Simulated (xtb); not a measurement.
# Run report: CH7BSi, geometry relaxation (part 1 of 4)

CH7BSi, SMILES CB[SiH3], computed with GFN2-xTB (xtb 6.7.1 later snapshot).

The geometry comes from this level: PBE0-D4/def2-TZVP.

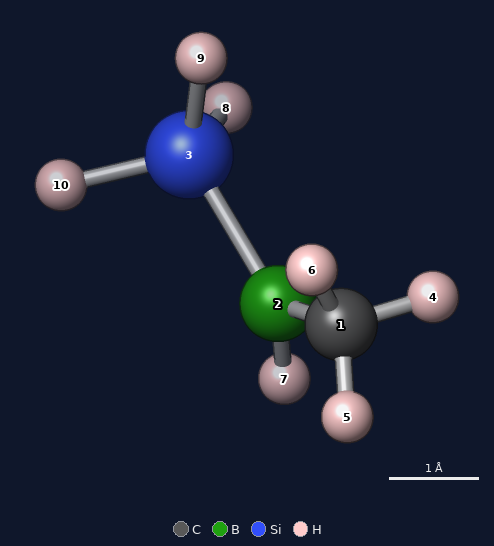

**Figure 1.** The starting structure (ball-and-stick view, seen at an oblique angle; atoms are numbered from 1 in the order of the input).

## The input (start.xyz)
```
10
CH7BSi
C     -1.087900     0.975000    -0.576900
B      0.112000     0.000300    -0.689900
Si     1.014100    -0.883100     0.884800
H     -1.958400     0.307500    -0.716200
H     -1.157900     1.712200    -1.380000
H     -1.228600     1.454100     0.393400
H      0.516800    -0.288200    -1.783700
H      1.154200    -2.354100     0.685500
H      0.324900    -0.654200     2.186700
H      2.393700    -0.320800     0.999300
```

## File .CHRG
```
0
```

## File .UHF
```
0
```

Machine: 1 thread of Arm Neoverse V1, 24 GiB of memory available, shared host.

Command:
```bash
xtb start.xyz --gfn 2 -o vtight > out.txt
```

## Output
```
* xtb version 6.7.1
   ID    Z sym.   atoms
    1    6 C      1
    2    5 B      2
    3   14 Si     3
    4    1 H      4-10

           -------------------------------------------------
          |                Calculation Setup                |
           -------------------------------------------------

          program call               : xtb start.xyz --gfn 2 -o vtight
          coordinate file            : start.xyz
          omp threads                :                     1

           -------------------------------------------------
          |                 G F N 2 - x T B                 |
           -------------------------------------------------

      * Hamiltonian:
        H0-scaling (s, p, d)           1.850000    2.230000    2.230000
        zeta-weighting                 0.500000
      * Dispersion:
        s8                             2.700000
        a1                             0.520000
        a2                             5.000000
        s9                             5.000000
      * Repulsion:
        kExp                           1.500000    1.000000
        rExp                           1.000000
      * Coulomb:
        alpha                          2.000000
        third order                    shell-resolved
        anisotropic                    true
        a3                             3.000000
        a5                             4.000000
        cn-shift                       1.200000
        cn-exp                         4.000000
        max-rad                        5.000000

          ...................................................
          :                      SETUP                      :
          :.................................................:
          :  # basis functions                  25          :
          :  # atomic orbitals                  24          :
          :  # shells                           14          :
          :  # electrons                        18          :
          :  max. iterations                   250          :
          :  Hamiltonian                  GFN2-xTB          :
          :  restarted?                      false          :
          :  GBSA solvation                  false          :
          :  PC potential                    false          :
          :  electronic temp.          300.0000000     K    :
          :  accuracy                    1.0000000          :
          :  -> integral cutoff          0.2500000E+02      :
          :  -> integral neglect         0.1000000E-07      :
          :  -> SCF convergence          0.1000000E-05 Eh   :
          :  -> wf. convergence          0.1000000E-03 e    :
          :  Broyden damping             0.4000000          :
          :  net charge                          0          :
          :  unpaired electrons                  0          :
          ...................................................

 iter      E             dE          RMSdq      gap      omega  full diag
   1     -8.5123252 -0.851233E+01  0.791E+00    3.76       0.0  T
   2     -8.6953508 -0.183026E+00  0.601E+00    2.11       1.0  T
   3     -8.7214055 -0.260547E-01  0.322E+00    2.88       1.0  T
   4     -8.7143572  0.704826E-02  0.216E+00    2.45       1.0  T
   5     -8.7338954 -0.195382E-01  0.735E-01    2.73       1.0  T
   6     -8.7348874 -0.991913E-03  0.227E-01    2.79       1.0  T
   7     -8.7349388 -0.514829E-04  0.106E-01    2.80       1.0  T
   8     -8.7349505 -0.116536E-04  0.318E-02    2.80       1.0  T
   9     -8.7349525 -0.205583E-05  0.128E-02    2.81       2.5  T
  10     -8.7349527 -0.168849E-06  0.612E-03    2.81       5.2  T
  11     -8.7349531 -0.340008E-06  0.131E-03    2.81      24.1  T
  12     -8.7349531 -0.724578E-08  0.263E-04    2.81     120.3  T
  13     -8.7349531 -0.232134E-10  0.124E-04    2.81     255.0  T

   *** convergence criteria satisfied after 13 iterations ***

         #    Occupation            Energy/Eh            Energy/eV
      -------------------------------------------------------------
         1        2.0000           -0.6908884             -18.8000
       ...           ...                  ...                  ...
         3        2.0000           -0.4849706             -13.1967
         4        2.0000           -0.4697875             -12.7836
         5        2.0000           -0.4650832             -12.6556
         6        2.0000           -0.4264944             -11.6055
         7        2.0000           -0.4127664             -11.2319
         8        2.0000           -0.4095917             -11.1456
         9        2.0000           -0.3640608              -9.9066 (HOMO)
        10                         -0.2607920              -7.0965 (LUMO)
        11                         -0.1643720              -4.4728
        12                         -0.1534510              -4.1756
        13                         -0.1451636              -3.9501
        14                         -0.0749319              -2.0390
       ...                                ...                  ...
        24                          0.6603524              17.9691
      -------------------------------------------------------------
                  HL-Gap            0.1032687 Eh            2.8101 eV
             Fermi-level           -0.3124264 Eh           -8.5016 eV

 SCC (total)                   0 d,  0 h,  0 min,  0.004 sec
 SCC setup                      ...        0 min,  0.000 sec (  1.685%)
 Dispersion                     ...        0 min,  0.000 sec (  0.855%)
 classical contributions        ...        0 min,  0.000 sec (  0.224%)
 integral evaluation            ...        0 min,  0.000 sec ( 12.318%)
 iterations                     ...        0 min,  0.002 sec ( 59.748%)
 molecular gradient             ...        0 min,  0.001 sec ( 23.115%)
 printout                       ...        0 min,  0.000 sec (  1.673%)

         :::::::::::::::::::::::::::::::::::::::::::::::::::::
         ::                     SUMMARY                     ::
         :::::::::::::::::::::::::::::::::::::::::::::::::::::
         :: total energy              -8.635471768799 Eh    ::
         :: gradient norm              0.032542295350 Eh/a0 ::
         :: HOMO-LUMO gap              2.810085597722 eV    ::
         ::.................................................::
         :: SCC energy                -8.734949566911 Eh    ::
         :: -> isotropic ES            0.024566482026 Eh    ::
         :: -> anisotropic ES          0.005312354822 Eh    ::
         :: -> anisotropic XC          0.004686391193 Eh    ::
         :: -> dispersion             -0.004458447460 Eh    ::
         :: repulsion energy           0.099477798112 Eh    ::
         :: add. restraining           0.000000000000 Eh    ::
         :: total charge              -0.000000000000 e     ::
         :::::::::::::::::::::::::::::::::::::::::::::::::::::

      -----------------------------------------------------------
     |                   =====================                   |
     |                        A N C O P T                        |
     |                   =====================                   |
     |               Approximate Normal Coordinate               |
     |                Rational Function Optimizer                |
      -----------------------------------------------------------

          ...................................................
          :                      SETUP                      :
          :.................................................:
          :   optimization level         verytight          :
          :   max. optcycles                   200          :
          :   ANC micro-cycles                  20          :
          :   degrees of freedom                24          :
          :.................................................:
          :   RF solver                   davidson          :
          :   write xtbopt.log                true          :
          :   linear?                        false          :
          :   energy convergence         0.1000000E-06 Eh   :
          :   grad. convergence          0.2000000E-03 Eh/α :
          :   maximum RF displ.          1.0000000          :
          :   Hlow (freq-cutoff)         0.1000000E-01      :
          :   Hmax (freq-cutoff)         5.0000000          :
          :   S6 in model hess.         20.0000000          :
          ...................................................

generating ANC from exact Hessian ...
Using Lindh-Hessian (1995)
 Shifting diagonal of input Hessian by    9.2918577241069503E-003
 Lowest  eigenvalues of input Hessian
    0.000000    0.000000    0.000000    0.000000    0.000000    0.000000
    0.010000    0.012220    0.012842    0.016338    0.018379    0.023255
    0.024319    0.028131    0.029393    0.039727    0.073302    0.086626
 Highest eigenvalues
    0.523338    0.528932    0.680761    0.981664    1.111017    1.127587

........................................................................
.............................. CYCLE    1 ..............................
........................................................................

 iter      E             dE          RMSdq      gap      omega  full diag
   1     -8.7349531 -0.873495E+01  0.156E-05    2.81       0.0  T
   2     -8.7349531 -0.420997E-12  0.808E-06    2.81    3914.0  T
   3     -8.7349531 -0.204281E-12  0.584E-06    2.81    5410.4  T
     SCC iter.                  ...        0 min,  0.001 sec
     gradient                   ...        0 min,  0.001 sec
 * total energy  :    -8.6354718 Eh     change       -0.6199485E-11 Eh
   gradient norm :     0.0325421 Eh/α   predicted     0.0000000E+00 (-100.00%)
   displ. norm   :     0.2214037 α      lambda       -0.3995289E-02
   maximum displ.:     0.1486644 α      in ANC's #6, #16, #5, ...

........................................................................
.............................. CYCLE    2 ..............................
........................................................................

 iter      E             dE          RMSdq      gap      omega  full diag
   1     -8.7437012 -0.874370E+01  0.650E-01    2.83       0.0  T
   2     -8.7437214 -0.202073E-04  0.419E-01    2.82       1.0  T
   3     -8.7436917  0.297245E-04  0.857E-02    2.84       1.0  T
   4     -8.7437313 -0.395751E-04  0.302E-02    2.83       1.0  T
   5     -8.7437313 -0.626071E-07  0.137E-02    2.83       2.3  T
   6     -8.7437314 -0.782902E-07  0.317E-03    2.83      10.0  T
   7     -8.7437314 -0.380748E-08  0.139E-03    2.83      22.8  T
   8     -8.7437314 -0.625386E-09  0.407E-04    2.83      77.8  T
   9     -8.7437314 -0.128022E-09  0.683E-05    2.83     462.7  T
     SCC iter.                  ...        0 min,  0.001 sec
     gradient                   ...        0 min,  0.001 sec
 * total energy  :    -8.6377075 Eh     change       -0.2235701E-02 Eh
   gradient norm :     0.0115779 Eh/α   predicted    -0.2095572E-02 (  -6.27%)
   displ. norm   :     0.1148019 α      lambda       -0.6558327E-03
   maximum displ.:     0.0679933 α      in ANC's #3, #6, #16, ...

........................................................................
.............................. CYCLE    3 ..............................
........................................................................

 iter      E             dE          RMSdq      gap      omega  full diag
   1     -8.7476357 -0.874764E+01  0.270E-01    2.80       0.0  T
   2     -8.7476435 -0.779076E-05  0.164E-01    2.81       1.0  T
   3     -8.7476381  0.536726E-05  0.575E-02    2.81       1.0  T
   4     -8.7476454 -0.734811E-05  0.139E-02    2.81       2.3  T
   5     -8.7476453  0.146066E-06  0.121E-02    2.81       2.6  T
   6     -8.7476455 -0.222127E-06  0.315E-03    2.81      10.0  T
   7     -8.7476455 -0.752562E-08  0.930E-04    2.81      34.0  T
   8     -8.7476455 -0.748084E-09  0.303E-04    2.81     104.3  T
     SCC iter.                  ...        0 min,  0.001 sec
     gradient                   ...        0 min,  0.001 sec
 * total energy  :    -8.6379918 Eh     change       -0.2843181E-03 Eh
   gradient norm :     0.0033087 Eh/α   predicted    -0.3322384E-03 (  16.85%)
   displ. norm   :     0.0542120 α      lambda       -0.8860456E-04
   maximum displ.:     0.0352388 α      in ANC's #3, #7, #8, ...

........................................................................
.............................. CYCLE    4 ..............................
........................................................................

 iter      E             dE          RMSdq      gap      omega  full diag
   1     -8.7470031 -0.874700E+01  0.134E-01    2.80       0.0  T
   2     -8.7470035 -0.418481E-06  0.843E-02    2.80       1.0  T
   3     -8.7470029  0.593373E-06  0.124E-02    2.81       2.5  T
   4     -8.7470037 -0.838842E-06  0.413E-03    2.80       7.7  T
   5     -8.7470037 -0.204071E-08  0.112E-03    2.80      28.2  T
   6     -8.7470037 -0.163219E-09  0.333E-04    2.80      95.0  T
   7     -8.7470037 -0.552802E-10  0.785E-05    2.80     402.8  T
     SCC iter.                  ...        0 min,  0.001 sec
     gradient                   ...        0 min,  0.001 sec
 * total energy  :    -8.6380392 Eh     change       -0.4741971E-04 Eh
   gradient norm :     0.0019204 Eh/α   predicted    -0.4443064E-04 (  -6.30%)
   displ. norm   :     0.0717872 α      lambda       -0.4554287E-04
   maximum displ.:     0.0595443 α      in ANC's #3, #12, #6, ...

........................................................................
.............................. CYCLE    5 ..............................
........................................................................

 iter      E             dE          RMSdq      gap      omega  full diag
   1     -8.7459913 -0.874599E+01  0.112E-01    2.79       0.0  T
   2     -8.7459922 -0.912053E-06  0.688E-02    2.79       1.0  T
   3     -8.7459897  0.245999E-05  0.253E-02    2.79       1.2  T
   4     -8.7459927 -0.299017E-05  0.601E-03    2.79       5.3  T
   5     -8.7459927 -0.206734E-07  0.150E-03    2.79      21.1  T
   6     -8.7459928 -0.361818E-08  0.684E-04    2.79      46.2  T
   7     -8.7459928 -0.274049E-09  0.233E-04    2.79     135.6  T
     SCC iter.                  ...        0 min,  0.001 sec
     gradient                   ...        0 min,  0.001 sec
 * total energy  :    -8.6380454 Eh     change       -0.6218127E-05 Eh
   gradient norm :     0.0022953 Eh/α   predicted    -0.2282205E-04 ( 267.02%)
   displ. norm   :     0.0143451 α      lambda       -0.2388636E-04
   maximum displ.:     0.0057704 α      in ANC's #16, #6, #8, ...

........................................................................
.............................. CYCLE    6 ..............................
........................................................................
```

The xtb run behind this (10 atoms in its input) took 0.07 s (wall time) on one thread of Arm Neoverse V1. The machine was shared with other jobs.
